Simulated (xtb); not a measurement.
**Calculation of the molecule and its ions of CH$_{5}$BGeO**

CH$_{5}$BGeO, computed with GFN2-xTB, GBSA solvent dmso (xtb 6.7.1).

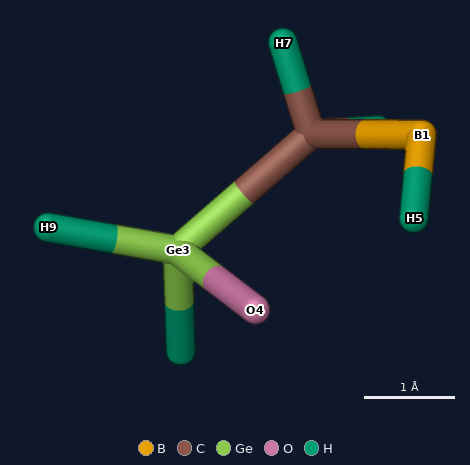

**Figure 1.** The structure (stick view, seen at a tilt; atoms are numbered from 1 in the order of the input). Sticks mark near contacts.

## The input (mol.json)
```
{"schema_name": "qcschema_molecule", "schema_version": 2, "symbols": ["B", "C", "Ge", "O", "H", "H", "H", "H", "H"], "geometry": [0.54119489, -1.85094705, 3.63106717, 1.4462074, -1.21019951, 0.48342974, -0.24795096, 1.00510753, -2.04823635, -2.28758906, 1.27959025, 0.80266117, -1.38195671, -0.77320034, 4.31503843, 1.51238561, -3.20352042, -0.01315249, 3.33079347, -0.60834063, 1.04110681, -1.94500061, 0.03839923, -4.15259757, 0.61357518, 3.67050954, -2.67742067], "molecular_charge": 0, "molecular_multiplicity": 1}
```

Run as:
```bash
xtb mol.json --gbsa dmso --gfn2 --vipea | tee out.txt
```

## Output
```
* xtb version 6.7.1
   ID    Z sym.   atoms
    1    5 B      1
    2    6 C      2
    3   32 Ge     3
    4    8 O      4
    5    1 H      5-9

           -------------------------------------------------
          |                Calculation Setup                |
           -------------------------------------------------

          program call               : xtb mol.json --gbsa dmso --gfn2 --vipea
          coordinate file            : mol.json
          omp threads                :                     1

           -------------------------------------------------
          |                 G F N 2 - x T B                 |
           -------------------------------------------------

      * Hamiltonian:
        H0-scaling (s, p, d)           1.850000    2.230000    2.230000
        zeta-weighting                 0.500000
      * Dispersion:
        s8                             2.700000
        a1                             0.520000
        a2                             5.000000
        s9                             5.000000
      * Repulsion:
        kExp                           1.500000    1.000000
        rExp                           1.000000
      * Coulomb:
        alpha                          2.000000
        third order                    shell-resolved
        anisotropic                    true
        a3                             3.000000
        a5                             4.000000
        cn-shift                       1.200000
        cn-exp                         4.000000
        max-rad                        5.000000

      * Solvation model:               GBSA
        Solvent                        dmso
        Parameter file                 internal GFN2-xTB/GBSA
        Dielectric constant                4.6680E+01
        Reference state                gsolv [1 M gas/solution]
        Free energy shift                  5.1617E-03 Eh       3.2390E+00 kcal/mol
        Temperature                        2.9815E+02 K
        Density                            1.1000E+00 kg/L
        Solvent mass                       7.8130E+01 g/mol
        Interaction kernel             Still
        Born radius scaling (c1)           1.6395E+00
        Born radii integrator          GBOBC
        Born offset                        2.2292E-03 a0       4.2127E-03 AA
        H-bond correction              true
        Ion screening                  false
        Surface tension                    1.0000E-05 Eh       1.5569E+01 dyn/cm
        Grid points                               230 per atom

          ...................................................
          :                      SETUP                      :
          :.................................................:
          :  # basis functions                  27          :
          :  # atomic orbitals                  26          :
          :  # shells                           14          :
          :  # electrons                        22          :
          :  max. iterations                   250          :
          :  Hamiltonian                  GFN2-xTB          :
          :  restarted?                      false          :
          :  GBSA solvation                   true          :
          :  PC potential                    false          :
          :  electronic temp.          300.0000000     K    :
          :  accuracy                    1.0000000          :
          :  -> integral cutoff          0.2500000E+02      :
          :  -> integral neglect         0.1000000E-07      :
          :  -> SCF convergence          0.1000000E-05 Eh   :
          :  -> wf. convergence          0.1000000E-03 e    :
          :  Broyden damping             0.4000000          :
          :  net charge                          0          :
          :  unpaired electrons                  0          :
          ...................................................

 iter      E             dE          RMSdq      gap      omega  full diag
   1    -11.0226314 -0.110226E+02  0.113E+01    2.97       0.0  T
   2     -7.6989223  0.332371E+01  0.193E+01    0.42       1.0  T
   3    -11.3293953 -0.363047E+01  0.778E+00    3.30       1.0  T
   4    -11.5329098 -0.203515E+00  0.593E+00    1.68       1.0  T
   5    -11.6233219 -0.904121E-01  0.483E+00    0.99       1.0  T
   6    -11.6568481 -0.335262E-01  0.423E+00    0.61       1.0  T
   7     -8.4373813  0.321947E+01  0.194E+01    0.41       1.0  T
   8    -11.7052535 -0.326787E+01  0.232E+00    0.22       1.0  T
   9    -11.6807170  0.245365E-01  0.247E+00    0.40       1.0  T
  10    -11.7296303 -0.489133E-01  0.162E+00    0.13       1.0  T
  11    -11.7291588  0.471475E-03  0.163E+00    0.13       1.0  T
  12    -11.7431552 -0.139963E-01  0.199E+00    0.05       1.0  T
  13    -11.7428414  0.313721E-03  0.201E+00    0.05       1.0  T
  14    -11.7481147 -0.527329E-02  0.106E+00    0.08       1.0  T
  15    -11.7496689 -0.155422E-02  0.105E+00    0.07       1.0  T
  16    -11.7483333  0.133561E-02  0.111E+00    0.06       1.0  T
  17    -11.7492277 -0.894365E-03  0.798E-01    0.06       1.0  T
  18    -11.7498655 -0.637776E-03  0.366E-01    0.07       1.0  T
  19    -11.7499053 -0.398701E-04  0.355E-01    0.07       1.0  T
  20    -11.7498425  0.628437E-04  0.209E-01    0.06       1.0  T
  21    -11.7499528 -0.110291E-03  0.209E-02    0.07       1.6  T
  22    -11.7499518  0.976440E-06  0.204E-02    0.06       1.6  T
  23    -11.7499513  0.463020E-06  0.177E-02    0.06       1.9  T
  24    -11.7499536 -0.229873E-05  0.299E-03    0.07      11.2  T
  25    -11.7499536  0.713170E-08  0.208E-03    0.07      16.0  T
  26    -11.7499536 -0.689362E-08  0.218E-03    0.07      15.3  T
  27    -11.7499537 -0.329755E-07  0.407E-04    0.07      82.0  T
  28    -11.7499537 -0.128631E-08  0.804E-05    0.07     414.4  T

   *** convergence criteria satisfied after 28 iterations ***

         #    Occupation            Energy/Eh            Energy/eV
      -------------------------------------------------------------
         1        2.0000           -0.6338218             -17.2472
       ...           ...                  ...                  ...
         5        2.0000           -0.4944864             -13.4557
         6        2.0000           -0.4562320             -12.4147
         7        2.0000           -0.4416870             -12.0189
         8        2.0000           -0.4393807             -11.9562
         9        2.0000           -0.4066753             -11.0662
        10        2.0000           -0.3837818             -10.4432
        11        1.5579           -0.3550796              -9.6622 (HOMO)
        12        0.4421           -0.3526861              -9.5971 (LUMO)
        13                         -0.3160016              -8.5988
        14                         -0.2077846              -5.6541
        15                         -0.0777881              -2.1167
        16                         -0.0548825              -1.4934
       ...                                ...                  ...
        26                          1.0988265              29.9006
      -------------------------------------------------------------
                  HL-Gap            0.0023934 Eh            0.0651 eV
             Fermi-level           -0.3538829 Eh           -9.6296 eV

 SCC (total)                   0 d,  0 h,  0 min,  0.006 sec
 SCC setup                      ...        0 min,  0.000 sec (  3.168%)
 Dispersion                     ...        0 min,  0.000 sec (  0.470%)
 classical contributions        ...        0 min,  0.000 sec (  0.160%)
 integral evaluation            ...        0 min,  0.001 sec (  8.770%)
 iterations                     ...        0 min,  0.004 sec ( 62.345%)
 molecular gradient             ...        0 min,  0.001 sec ( 23.592%)
 printout                       ...        0 min,  0.000 sec (  1.369%)

         :::::::::::::::::::::::::::::::::::::::::::::::::::::
         ::                     SUMMARY                     ::
         :::::::::::::::::::::::::::::::::::::::::::::::::::::
         :: total energy             -11.686957987495 Eh    ::
         :: total w/o Gsasa/hb       -11.680894531291 Eh    ::
         :: gradient norm              0.161114271999 Eh/a0 ::
         :: HOMO-LUMO gap              0.065128242053 eV    ::
         ::.................................................::
         :: SCC energy               -11.749950982665 Eh    ::
         :: -> isotropic ES            0.069393628359 Eh    ::
         :: -> anisotropic ES          0.003358123796 Eh    ::
         :: -> anisotropic XC          0.002384947865 Eh    ::
         :: -> dispersion             -0.004533961332 Eh    ::
         :: -> Gsolv                  -0.015112755350 Eh    ::
         ::    -> Gelec               -0.009049299147 Eh    ::
         ::    -> Gsasa               -0.010471320114 Eh    ::
         ::    -> Ghb                 -0.000753874235 Eh    ::
         ::    -> Gshift               0.005161738145 Eh    ::
         :: repulsion energy           0.062992995170 Eh    ::
         :: add. restraining           0.000000000000 Eh    ::
         :: total charge               0.000000000000 e     ::
         :::::::::::::::::::::::::::::::::::::::::::::::::::::

           -------------------------------------------------
          |        vertical delta SCC IP calculation        |
           -------------------------------------------------

 iter      E             dE          RMSdq      gap      omega  full diag
   1    -11.3067771 -0.113068E+02  0.238E+00    0.07       0.0  T
   2    -11.3322206 -0.254435E-01  0.276E+00    0.68       1.0  T
   3    -11.3492304 -0.170098E-01  0.186E+00    0.31       1.0  T
   4    -11.3352705  0.139599E-01  0.200E+00    0.72       1.0  T
   5    -11.3435865 -0.831606E-02  0.136E+00    0.39       1.0  T
   6    -11.3441166 -0.530094E-03  0.103E+00    0.63       1.0  T
   7    -11.3522494 -0.813278E-02  0.191E-01    0.39       1.0  T
   8    -11.3522483  0.111326E-05  0.120E-01    0.40       1.0  T
   9    -11.3523716 -0.123342E-03  0.641E-02    0.39       1.0  T
  10    -11.3524009 -0.292794E-04  0.140E-02    0.38       2.4  T
  11    -11.3524019 -0.999647E-06  0.473E-03    0.38       7.1  T
  12    -11.3524018  0.770829E-07  0.396E-03    0.38       8.4  T
  13    -11.3524019 -0.896921E-07  0.537E-04    0.38      62.1  T
  14    -11.3524019 -0.719107E-09  0.257E-04    0.38     129.7  T
     SCC iter.                  ...        0 min,  0.003 sec
     gradient                   ...        0 min,  0.001 sec
------------------------------------------------------------------------
empirical IP shift (eV):    4.8455
delta SCC IP (eV):    5.9724
------------------------------------------------------------------------
           -------------------------------------------------
          |        vertical delta SCC EA calculation        |
           -------------------------------------------------

 iter      E             dE          RMSdq      gap      omega  full diag
   1    -11.8828768 -0.118829E+02  0.498E+00    0.72       0.0  T
   2    -12.0017645 -0.118888E+00  0.530E+00    1.18       1.0  T
   3    -12.0494868 -0.477223E-01  0.396E+00    1.13       1.0  T
   4    -12.0207099  0.287770E-01  0.467E+00    1.28       1.0  T
   5    -12.0366693 -0.159594E-01  0.284E+00    1.33       1.0  T
   6    -11.8905527  0.146117E+00  0.462E+00    1.01       1.0  T
   7    -12.0539365 -0.163384E+00  0.109E+00    1.37       1.0  T
   8    -12.0545219 -0.585397E-03  0.882E-01    1.35       1.0  T
   9    -12.0562474 -0.172546E-02  0.622E-01    1.36       1.0  T
  10    -12.0574335 -0.118609E-02  0.431E-01    1.36       1.0  T
  11    -12.0586921 -0.125864E-02  0.182E-01    1.38       1.0  T
  12    -12.0587102 -0.181103E-04  0.161E-01    1.38       1.0  T
  13    -12.0588568 -0.146595E-03  0.822E-02    1.39       1.0  T
  14    -12.0588927 -0.358164E-04  0.426E-02    1.39       1.0  T
  15    -12.0589019 -0.926891E-05  0.229E-02    1.39       1.5  T
  16    -12.0589059 -0.397406E-05  0.242E-03    1.39      13.7  T
  17    -12.0589059 -0.400212E-07  0.594E-04    1.39      56.1  T
  18    -12.0589059 -0.198358E-08  0.239E-04    1.39     139.6  T
     SCC iter.                  ...        0 min,  0.003 sec
     gradient                   ...        0 min,  0.001 sec
------------------------------------------------------------------------
empirical EA shift (eV):    4.8455
delta SCC EA (eV):    3.5615
------------------------------------------------------------------------
           -------------------------------------------------
          |                Property Printout                |
           -------------------------------------------------

    * Orbital Energies and Occupations

         #    Occupation            Energy/Eh            Energy/eV
      -------------------------------------------------------------
         1        2.0000           -0.5630375             -15.3210
         2        2.0000           -0.5293862             -14.4053
         3        2.0000           -0.5086971             -13.8424
         4        2.0000           -0.4404913             -11.9864
         5        2.0000           -0.4276655             -11.6374
         6        2.0000           -0.4076160             -11.0918
         7        2.0000           -0.3953118             -10.7570
         8        2.0000           -0.3613007              -9.8315
         9        2.0000           -0.3259909              -8.8707
        10        2.0000           -0.3015278              -8.2050
        11        1.9989           -0.2747401              -7.4761
        12        1.0011           -0.2617914              -7.1237 (HOMO)
        13                         -0.2105387              -5.7291 (LUMO)
        14                         -0.1503611              -4.0915
        15                         -0.0186410              -0.5072
        16                          0.0036943               0.1005
        17                          0.0075474               0.2054
        18                          0.0825206               2.2455
        19                          0.1192411               3.2447
        20                          0.2240141               6.0957
        21                          0.2679480               7.2912
        22                          0.2868386               7.8053
        23                          0.3297394               8.9727
       ...                                ...                  ...
        26                          1.1510216              31.3209
      -------------------------------------------------------------
                  HL-Gap            0.0512527 Eh            1.3947 eV
             Fermi-level           -0.2522154 Eh           -6.8631 eV

     #   Z          covCN         q      C6AA      α(0)
     1   5 B        1.744     0.182    38.774    13.121
     2   6 C        3.562    -0.150    24.391     7.198
     3  32 Ge       3.516     0.209   169.464    23.472
     4   8 O        0.768    -0.743    29.961     7.336
     5   1 H        0.914    -0.166     8.544     4.572
     6   1 H        0.925    -0.009     3.216     2.804
     7   1 H        0.925    -0.009     3.213     2.803
     8   1 H        0.933    -0.157     8.074     4.443
     9   1 H        0.933    -0.158     8.083     4.445

 Mol. C6AA /au·bohr⁶  :       1724.873949
 Mol. C8AA /au·bohr⁸  :      65543.061525
 Mol. α(0) /au        :         70.195681

Wiberg/Mayer (AO) data.
largest (>0.10) Wiberg bond orders for each atom

 ---------------------------------------------------------------------------
     #   Z sym  total        # sym  WBO       # sym  WBO       # sym  WBO
 ---------------------------------------------------------------------------
     1   5 B    2.304 --     2 C    0.989     5 H    0.956     4 O    0.247
     2   6 C    3.910 --     1 B    0.989     6 H    0.957     7 H    0.957
                             3 Ge   0.829
     3  32 Ge   3.988 --     4 O    1.496     2 C    0.829     8 H    0.801
                             9 H    0.801
     4   8 O    1.867 --     3 Ge   1.496     1 B    0.247
     5   1 H    0.971 --     1 B    0.956
     6   1 H    1.000 --     2 C    0.957
     7   1 H    1.000 --     2 C    0.957
     8   1 H    0.975 --     3 Ge   0.801
     9   1 H    0.975 --     3 Ge   0.801
 ---------------------------------------------------------------------------

Topologies differ in total number of bonds
Writing topology from bond orders to xtbtopo.mol

molecular dipole:
                 x           y           z       tot (Debye)
 q only:        1.925      -1.319      -0.084
   full:        2.085      -1.159      -0.752       6.358
molecular quadrupole (traceless):
                xx          xy          yy          xz          yz          zz
 q only:       -1.673       2.613       1.782       2.501      -0.293      -0.109
  q+dip:       -1.409       3.815       1.361       0.875       1.211       0.048
   full:       -1.442       4.406       2.590       2.398       1.312      -1.148

           -------------------------------------------------
          | TOTAL ENERGY              -11.995910245294 Eh   |
          | GRADIENT NORM               0.156908621667 Eh/α |
          | HOMO-LUMO GAP               1.394655803490 eV   |
           -------------------------------------------------

------------------------------------------------------------------------
------------------------------------------------------------------------
 total:
 *  cpu-time:     0 d,  0 h,  0 min,  0.023 sec
 * ratio c/w:     1.000 speedup
 SCF:
 *  cpu-time:     0 d,  0 h,  0 min,  0.016 sec
 * ratio c/w:     1.000 speedup
```

## Standard error
```
normal termination of xtb
```

## Key numbers

- outcome: converged
- electrons treated: 22
- total energy: −11.686958 hartree
- dispersion energy: −0.004534 hartree
- solvation energy: −0.015113 hartree
- basis functions: 27
- hardware: 1 thread of Intel Xeon (Granite Rapids), 16 GiB of memory available, shared host
- peak memory: 0.068 GiB
